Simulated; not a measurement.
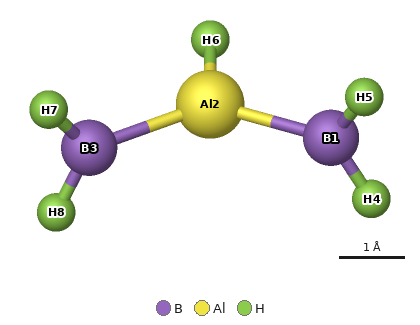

*The structure as given in the input (ball-and-stick view, seen at a tilt; atoms are numbered from 1 in the order of the input). Sticks mark near contacts.*

Bond lengths as drawn: Al–B 2.12 Å, Al–H 1.62 Å and B–H 1.20 Å.

Nudged elastic band, with input and output: AlB2H5

- system: AlB2H5, SMILES [BH2][AlH][BH2]
- method: RKS B3LYP-D4/6-31G

It belongs to a series of runs on one base structure; here: band between the two ends. Figures and captions count atoms from 1; the log counts them from 0 in places.

**The program's output**
```
Engine: dft, x86_64-unknown-linux-gnu
Functional definition: B3LYP
  parameter a0 = 0.2
  parameter ax = 0.72
  parameter ac = 0.81
  exchange = (1 - a0 - ax)*slater_x + ax*b88_x + a0*exact_x
  correlation = (1 - ac)*vwn_rpa_c + ac*lyp_c
582 factors; integrals over basis functions are off by at most 2.3e-4 eV
mean field evaluation 1: about -8026.7078 eV, gradient 1.8e1 eV
mean field evaluation 2: about -8027.4359 eV, gradient 1.2e1 eV
mean field evaluation 4: about -8027.9553 eV, gradient 2.8e-1 eV
mean field evaluation 8: about -8027.9518 eV, gradient 7.3e-4 eV
mean field -8027.95178605 eV, -295.0217865962 hartree, gradient 4.7e-5 eV, S^2 0.000000; 0 other end points of the search recorded, 0 dependent functions left out
the calculation of the forces begins
reference -8027.95205758 eV, -295.0217965748 hartree; 14, 14 occupied and 27, 27 virtual orbitals, 582 factors
582 factors; integrals over basis functions are off by at most 2.3e-4 eV
mean field evaluation 16: about -8027.9553 eV, gradient 2.8e-1 eV
mean field -8027.95177330 eV, -295.0217861275 hartree, gradient 5.2e-5 eV, S^2 0.000000; 0 other end points of the search recorded, 0 dependent functions left out
[... from here on the field's lines of each further geometry are left out, up to the last ...]
NEB iter   1: max|band force component| = 8.582e1 eV/Å  barrier→ = 29.9123 eV  barrier← = 29.9124 eV  Δτ_max = 0.1920 Å  (209 SCF iters)
NEB iter   2: max|band force component| = 1.666e1 eV/Å  barrier→ = 9.1664 eV  barrier← = 9.1665 eV  Δτ_max = 0.1967 Å  (197 SCF iters)
NEB iter   3: max|band force component| = 1.171e1 eV/Å  barrier→ = 6.0188 eV  barrier← = 6.0189 eV  Δτ_max = 0.1921 Å  (198 SCF iters)
NEB iter   4: max|band force component| = 5.780e0 eV/Å  barrier→ = 3.6645 eV  barrier← = 3.6646 eV  Δτ_max = 0.1968 Å  (196 SCF iters)
NEB iter   5: max|band force component| = 4.171e0 eV/Å  barrier→ = 2.8001 eV  barrier← = 2.8002 eV  Δτ_max = 0.1945 Å  (193 SCF iters)
NEB iter   6: max|band force component| = 2.664e0 eV/Å  barrier→ = 1.6568 eV  barrier← = 1.6569 eV  Δτ_max = 0.2000 Å  (191 SCF iters)
NEB iter   7: max|band force component| = 3.326e0 eV/Å  barrier→ = 1.0139 eV  barrier← = 1.0140 eV  Δτ_max = 0.1003 Å  (186 SCF iters)
NEB iter   8: max|band force component| = 2.166e0 eV/Å  barrier→ = 0.5516 eV  barrier← = 0.5517 eV  Δτ_max = 0.1030 Å  (175 SCF iters)
NEB iter   9: max|band force component| = 1.406e0 eV/Å  barrier→ = 0.4036 eV  barrier← = 0.4037 eV  Δτ_max = 0.0997 Å  (177 SCF iters)
NEB iter  10: max|band force component| = 1.089e0 eV/Å  barrier→ = 0.3695 eV  barrier← = 0.3696 eV  Δτ_max = 0.1017 Å  (179 SCF iters)
NEB iter  11: max|band force component| = 1.178e0 eV/Å  barrier→ = 0.3587 eV  barrier← = 0.3588 eV  Δτ_max = 0.0499 Å  (185 SCF iters)
NEB iter  12: max|band force component| = 5.061e-1 eV/Å  barrier→ = 0.3161 eV  barrier← = 0.3162 eV  Δτ_max = 0.1002 Å  (175 SCF iters)
NEB iter  13: max|band force component| = 1.625e-1 eV/Å  barrier→ = 0.2795 eV  barrier← = 0.2796 eV  Δτ_max = 0.1987 Å  (172 SCF iters)
NEB iter  14: max|band force component| = 3.105e-1 eV/Å  barrier→ = 0.2441 eV  barrier← = 0.2442 eV  Δτ_max = 0.1002 Å  (180 SCF iters)
NEB iter  15: max|band force component| = 3.122e-1 eV/Å  barrier→ = 0.2360 eV  barrier← = 0.2361 eV  Δτ_max = 0.0501 Å  (170 SCF iters)
NEB iter  16: max|band force component| = 2.130e-1 eV/Å  barrier→ = 0.2323 eV  barrier← = 0.2324 eV  Δτ_max = 0.0501 Å  (175 SCF iters)
NEB iter  17: max|band force component| = 1.788e-1 eV/Å  barrier→ = 0.2304 eV  barrier← = 0.2305 eV  Δτ_max = 0.0500 Å  (170 SCF iters)
NEB iter  18: max|band force component| = 1.929e-1 eV/Å  barrier→ = 0.2237 eV  barrier← = 0.2238 eV  Δτ_max = 0.0251 Å  (178 SCF iters)
NEB iter  19: max|band force component| = 7.980e-2 eV/Å  barrier→ = 0.2197 eV  barrier← = 0.2198 eV  Δτ_max = 0.0500 Å  (173 SCF iters)
NEB iter  20: max|band force component| = 7.132e-2 eV/Å  barrier→ = 0.2151 eV  barrier← = 0.2152 eV  Δτ_max = 0.0500 Å  (174 SCF iters)
NEB iter  21: max|band force component| = 6.293e-2 eV/Å  barrier→ = 0.2131 eV  barrier← = 0.2132 eV  Δτ_max = 0.0500 Å  (171 SCF iters)
the calculation of the forces begins
reference -8027.93061240 eV, -295.0210084788 hartree; 14, 14 occupied and 27, 27 virtual orbitals, 582 factors
582 factors; integrals over basis functions are off by at most 2.3e-4 eV
mean field -8027.74074298 eV, -295.0140309066 hartree, gradient 1.7e-5 eV, S^2 0.000000; 1 other end points of the search recorded, 0 dependent functions left out
the calculation of the forces begins
reference -8027.74101330 eV, -295.0140408405 hartree; 14, 14 occupied and 27, 27 virtual orbitals, 582 factors
NEB iter  22: max|band force component| = 4.800e-2 eV/Å  barrier→ = 0.2116 eV  barrier← = 0.2117 eV  Δτ_max = 0.0000 Å  (341 SCF iters)
```

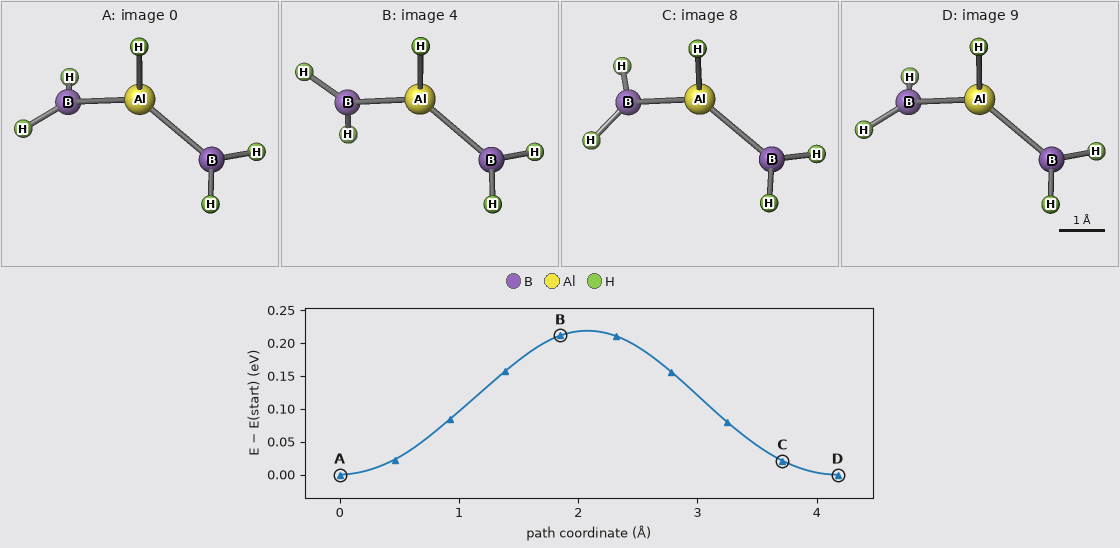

*Images of the last band (counted from 0; ball-and-stick, seen at a tilt) above the energy along the path; the line is a cubic interpolation that uses the forces.*

The highest image is number 4, 0.212 eV above the start and 0.212 eV above the end; start and end have the same energy. The path is 4.18 Å long. The band converged in 22 iterations.

```
Total energy: -8027.90853509 eV, -295.0201971528 hartree
Atom 0 at    -1.029021     0.878209    -1.345406 Å, force    -0.005344     0.004173     0.003840 eV/Å
Atom 1 at    -0.027337     0.517229     0.486148 Å, force     0.016463    -0.008695    -0.011245 eV/Å
Atom 2 at     1.083911    -1.311703     0.922936 Å, force    -0.027125     0.012787     0.000265 eV/Å
Atom 3 at    -2.158443     0.503045    -1.521707 Å, force     0.008860     0.013315    -0.007301 eV/Å
Atom 4 at    -0.547361     1.450508    -2.284672 Å, force     0.009989    -0.010243     0.000528 eV/Å
Atom 5 at    -0.133195     1.656546     1.633906 Å, force    -0.024961    -0.013222     0.017690 eV/Å
Atom 6 at     1.769816    -1.420227     1.899339 Å, force     0.045541     0.020846    -0.015324 eV/Å
Atom 7 at     1.041629    -2.273627     0.209455 Å, force    -0.023424    -0.018960     0.011546 eV/Å
Dipole moment:     0.040733    -0.113401    -0.057714 e Å
this run last wrote the band of iteration 22 to [file]
```

**The last band as extended XYZ (Å, eV, eV/Å)**
```
8
Properties=species:S:1:pos:R:3:forces:R:3 image=0 energy=-8028.11990
B    -1.0988    0.8611   -1.3043   -0.0013   0.0038   0.0036
Al    0.0368    0.4974    0.4517    0.0107   0.0043  -0.0114
B     1.0636   -1.3036    0.9063   -0.0018  -0.0025   0.0101
H    -2.2721    0.6194   -1.3750   -0.0013  -0.0028  -0.0015
H    -0.6154    1.3244   -2.3003    0.0013  -0.0032  -0.0002
H     0.1351    1.7037    1.5327   -0.0043  -0.0011   0.0066
H     2.2066   -1.4919    0.5921   -0.0041   0.0011  -0.0064
H     0.5443   -2.2105    1.4967    0.0009   0.0005  -0.0008
8
Properties=species:S:1:pos:R:3:forces:R:3 image=1 energy=-8028.09695
B    -1.0941    0.8682   -1.3004   -0.0105  -0.0043   0.0043
Al    0.0862    0.5225    0.4285   -0.0076  -0.0076   0.0048
B     1.0709   -1.3051    0.8944    0.0160   0.0075  -0.0008
H    -2.2678    0.6078   -1.2745    0.0128   0.0091  -0.0217
H    -0.6961    1.3094   -2.3413    0.0175   0.0028   0.0036
H     0.1655    1.7176    1.5229   -0.0211  -0.0080   0.0153
H     2.2652   -1.4207    0.8770   -0.0034  -0.0081  -0.0633
H     0.4702   -2.2997    1.1934   -0.0037   0.0086   0.0578
8
Properties=species:S:1:pos:R:3:forces:R:3 image=2 energy=-8028.03588
B    -1.1079    0.8740   -1.2848   -0.0070   0.0137   0.0012
Al    0.1307    0.5424    0.4032   -0.0028   0.0013   0.0176
B     1.0663   -1.3216    0.8882    0.0358  -0.0446  -0.0054
H    -2.2779    0.6067   -1.1870    0.0171   0.0153  -0.0311
H    -0.7780    1.3097   -2.3512    0.0226  -0.0112   0.0024
H     0.2706    1.7598    1.4671   -0.0494  -0.0210   0.0241
H     2.2297   -1.4093    1.1703    0.0104   0.0109  -0.1047
H     0.4665   -2.3617    0.8942   -0.0267   0.0355   0.0960
8
Properties=species:S:1:pos:R:3:forces:R:3 image=3 energy=-8027.96275
B    -1.0549    0.8795   -1.3194    0.0027   0.0006  -0.0024
Al    0.0504    0.5384    0.4563   -0.0057  -0.0096  -0.0071
B     1.0686   -1.3183    0.9044    0.0024   0.0017   0.0108
H    -2.2211    0.5806   -1.3496    0.0215   0.0110  -0.0141
H    -0.6348    1.3434   -2.3417    0.0176   0.0082  -0.0056
H     0.0479    1.7119    1.5744   -0.0447  -0.0197   0.0304
H     2.0556   -1.3580    1.5839    0.0661   0.0242  -0.0814
H     0.6884   -2.3776    0.4916   -0.0599  -0.0165   0.0694
8
Properties=species:S:1:pos:R:3:forces:R:3 image=4 energy=-8027.90827
B    -1.0290    0.8782   -1.3454   -0.0053   0.0042   0.0038
Al   -0.0273    0.5172    0.4861    0.0165  -0.0087  -0.0112
B     1.0839   -1.3117    0.9229   -0.0271   0.0128   0.0003
H    -2.1584    0.5030   -1.5217    0.0089   0.0133  -0.0073
H    -0.5474    1.4505   -2.2847    0.0100  -0.0102   0.0005
H    -0.1332    1.6565    1.6339   -0.0250  -0.0132   0.0177
H     1.7698   -1.4202    1.8993    0.0455   0.0208  -0.0153
H     1.0416   -2.2736    0.2095   -0.0234  -0.0190   0.0115
8
Properties=species:S:1:pos:R:3:forces:R:3 image=5 energy=-8027.90907
B    -1.0484    0.8619   -1.3355    0.0065   0.0166  -0.0201
Al   -0.0625    0.5050    0.5048    0.0062  -0.0128  -0.0009
B     1.0822   -1.3068    0.9240   -0.0152   0.0176  -0.0106
H    -2.1646    0.5070   -1.5974   -0.0151  -0.0020   0.0184
H    -0.4969    1.4460   -2.2319   -0.0070  -0.0188   0.0087
H    -0.1367    1.6608    1.6385    0.0161   0.0073  -0.0048
H     1.4773   -1.5669    2.0250   -0.0339  -0.0237   0.0146
H     1.3495   -2.1071    0.0726    0.0424   0.0158  -0.0052
8
Properties=species:S:1:pos:R:3:forces:R:3 image=6 energy=-8027.96367
B    -1.0712    0.8476   -1.3219   -0.0276   0.0001   0.0100
Al   -0.0493    0.5041    0.5036    0.0066  -0.0093  -0.0079
B     1.0673   -1.3029    0.9238    0.0055   0.0191  -0.0171
H    -2.1940    0.5160   -1.5822   -0.0084   0.0018   0.0220
H    -0.5012    1.4146   -2.2176   -0.0051  -0.0180  -0.0038
H    -0.0421    1.6996    1.5990    0.0415   0.0130  -0.0216
H     1.1868   -1.7385    2.0338   -0.0929  -0.0549   0.0087
H     1.6038   -1.9405    0.0616    0.0803   0.0483   0.0097
8
Properties=species:S:1:pos:R:3:forces:R:3 image=7 energy=-8028.03941
B    -1.0884    0.8456   -1.3088   -0.0184  -0.0040   0.0025
Al   -0.0212    0.5020    0.4923    0.0078  -0.0065  -0.0128
B     1.0556   -1.3012    0.9187   -0.0007   0.0177   0.0067
H    -2.2244    0.5369   -1.5347   -0.0105   0.0047   0.0249
H    -0.5248    1.3884   -2.2229   -0.0114  -0.0179  -0.0013
H     0.0540    1.7189    1.5616    0.0411   0.0119  -0.0195
H     0.9085   -1.9073    1.9430   -0.0863  -0.0552  -0.0309
H     1.8405   -1.7832    0.1509    0.0785   0.0492   0.0304
8
Properties=species:S:1:pos:R:3:forces:R:3 image=8 energy=-8028.09857
B    -1.0982    0.8533   -1.3024   -0.0071  -0.0076   0.0051
Al    0.0085    0.4978    0.4727    0.0132   0.0027  -0.0037
B     1.0535   -1.3028    0.9120   -0.0100   0.0067   0.0158
H    -2.2530    0.5738   -1.4619   -0.0098   0.0053   0.0150
H    -0.5644    1.3628   -2.2506   -0.0086  -0.0079  -0.0105
H     0.1197    1.7157    1.5394    0.0196   0.0026  -0.0113
H     0.6857   -2.0667    1.7615   -0.0387  -0.0275  -0.0405
H     2.0481   -1.6339    0.3292    0.0414   0.0258   0.0301
8
Properties=species:S:1:pos:R:3:forces:R:3 image=9 energy=-8028.12000
B    -1.0970    0.8587   -1.3011   -0.0002   0.0008  -0.0002
Al    0.0425    0.5068    0.4547   -0.0003  -0.0002   0.0001
B     1.0608   -1.3005    0.9042    0.0008  -0.0012   0.0005
H    -2.2696    0.6124   -1.3685   -0.0001   0.0000  -0.0001
H    -0.6158    1.3130   -2.3024    0.0002  -0.0001   0.0008
H     0.1412    1.7118    1.5372    0.0005  -0.0014  -0.0013
H     0.5415   -2.2008    1.5045    0.0001   0.0009  -0.0002
H     2.1963   -1.5014    0.5715   -0.0009   0.0012   0.0004
```

The run was set up as follows.

**Input**
```yaml
crystal:
  periodic: [false, false, false]
  atoms:
    - { symbol: B, position_ang: [-1.098805, 0.861108, -1.304254] }
    - { symbol: Al, position_ang: [0.036828, 0.4974, 0.451682] }
    - { symbol: B, position_ang: [1.06358, -1.303636, 0.9063] }
    - { symbol: H, position_ang: [-2.272145, 0.619359, -1.37497] }
    - { symbol: H, position_ang: [-0.615447, 1.324448, -2.300286] }
    - { symbol: H, position_ang: [0.13508, 1.703651, 1.532678] }
    - { symbol: H, position_ang: [2.206565, -1.49189, 0.592136] }
    - { symbol: H, position_ang: [0.544344, -2.21046, 1.496714] }
basis:
  gaussian: { orbitals: "6-31G" }
hamiltonian:
  xc: b3lyp
  dispersion: d4
neb:
  order_check: false
  images: 8
  f_tol: 0.05
  max_iterations: 60
  climbing: false
  final_atoms:
    - { symbol: B, position_ang: [-1.0969509, 0.8587233, -1.30112919] }
    - { symbol: Al, position_ang: [0.04247983, 0.50678149, 0.4547468] }
    - { symbol: B, position_ang: [1.06080547, -1.3005247, 0.90416811] }
    - { symbol: H, position_ang: [-2.26962104, 0.61236977, -1.36850905] }
    - { symbol: H, position_ang: [-0.61581806, 1.31302574, -2.30238963] }
    - { symbol: H, position_ang: [0.14124112, 1.71182762, 1.53719151] }
    - { symbol: H, position_ang: [0.5415348, -2.20080306, 1.50445285] }
    - { symbol: H, position_ang: [2.19632877, -1.50142017, 0.57146859] }
  initial_path:
    images:
      - { positions_ang: [[-1.098805, 0.861108, -1.304254], [0.036828, 0.4974, 0.451682], [1.06358, -1.303636, 0.9063], [-2.272145, 0.619359, -1.37497], [-0.615447, 1.324448, -2.300286], [0.13508, 1.703651, 1.532678], [2.206565, -1.49189, 0.592136], [0.544344, -2.21046, 1.496714]] }
      - { positions_ang: [[-1.11088753, 0.86701044, -1.29841932], [0.07402746, 0.49247795, 0.41196625], [1.04000913, -1.31197927, 0.93061598], [-2.13903448, 0.49239867, -1.49816747], [-0.80706487, 1.46997642, -2.14242703], [0.27382346, 1.71622663, 1.41744196], [1.81512004, -1.59342438, 0.8803233], [0.8540068, -2.13270646, 1.29866634]] }
      - { positions_ang: [[-1.12297006, 0.87291289, -1.29258465], [0.11122691, 0.4875559, 0.3722505], [1.01643826, -1.32032254, 0.95493196], [-2.00592397, 0.36543834, -1.62136494], [-0.99868274, 1.61550484, -1.98456806], [0.41256691, 1.72880226, 1.30220591], [1.42367508, -1.69495876, 1.16851059], [1.16366961, -2.05495293, 1.10061868]] }
      - { positions_ang: [[-1.1350526, 0.87881533, -1.28674997], [0.14842637, 0.48263384, 0.33253474], [0.99286739, -1.32866581, 0.97924795], [-1.87281345, 0.23847801, -1.74456241], [-1.1903006, 1.76103326, -1.82670909], [0.55131037, 1.74137789, 1.18696987], [1.03223012, -1.79649314, 1.45669789], [1.47333241, -1.97719939, 0.90257102]] }
      - { positions_ang: [[-1.14713513, 0.88471777, -1.2809153], [0.18562582, 0.47771179, 0.29281899], [0.96929652, -1.33700907, 1.00356393], [-1.73970294, 0.11151768, -1.86775987], [-1.38191847, 1.90656169, -1.66885011], [0.69005383, 1.75395353, 1.07173382], [0.64078516, -1.89802753, 1.74488518], [1.78299521, -1.89944585, 0.70452336]] }
      - { positions_ang: [[-1.14692912, 0.88445281, -1.2805681], [0.18625381, 0.47875418, 0.29315953], [0.96898824, -1.33666337, 1.00332705], [-1.7394225, 0.1107411, -1.86704199], [-1.3819597, 1.90529255, -1.66908385], [0.6907384, 1.75486204, 1.07223532], [0.4557818, -1.97679564, 1.84625372], [1.96654907, -1.82066365, 0.60171832]] }
      - { positions_ang: [[-1.13443456, 0.87802043, -1.28570837], [0.15031031, 0.48576101, 0.33355634], [0.99194255, -1.32762871, 0.97853732], [-1.87197214, 0.23614827, -1.74240875], [-1.19042429, 1.75722584, -1.8274103], [0.55336408, 1.74410343, 1.18847437], [0.47722005, -2.0327975, 1.76080351], [2.023994, -1.74085278, 0.59415589]] }
      - { positions_ang: [[-1.12194001, 0.87158805, -1.29084864], [0.11436682, 0.49276784, 0.37395316], [1.01489685, -1.31859404, 0.95374758], [-2.00452177, 0.36155544, -1.61777552], [-0.99888888, 1.60915914, -1.98573674], [0.41598976, 1.73334483, 1.30471341], [0.4986583, -2.08879935, 1.67535329], [2.08143892, -1.66104191, 0.58659346]] }
      - { positions_ang: [[-1.10944545, 0.86515567, -1.29598892], [0.07842333, 0.49977466, 0.41434998], [1.03785116, -1.30955937, 0.92895784], [-2.13707141, 0.4869626, -1.49314228], [-0.80735347, 1.46109244, -2.14406318], [0.27861544, 1.72258622, 1.42095246], [0.52009655, -2.1448012, 1.58990307], [2.13888385, -1.58123104, 0.57903103]] }
      - { positions_ang: [[-1.0969509, 0.8587233, -1.30112919], [0.04247983, 0.50678149, 0.4547468], [1.06080547, -1.3005247, 0.90416811], [-2.26962104, 0.61236977, -1.36850905], [-0.61581806, 1.31302574, -2.30238963], [0.14124112, 1.71182762, 1.53719151], [0.5415348, -2.20080306, 1.50445285], [2.19632877, -1.50142017, 0.57146859]] }
```

Run as:
```bash
dft run input.yaml --threads 1 --pin off --max-ram 2048MiB --backend cpu --events-out ev --progress --plain --runs-dir out
```

**Key numbers**

- outcome: converged
- highest image above the start: 0.212 eV
- highest image above the end: 0.212 eV
- hardware: 1 thread of Intel Xeon (Sapphire Rapids), 192 GiB of memory available, shared host
- wall time: 5 min
- peak memory: 0.12 GiB

**Remarks**

Whether the highest image is a saddle point, and of what order, was not checked.
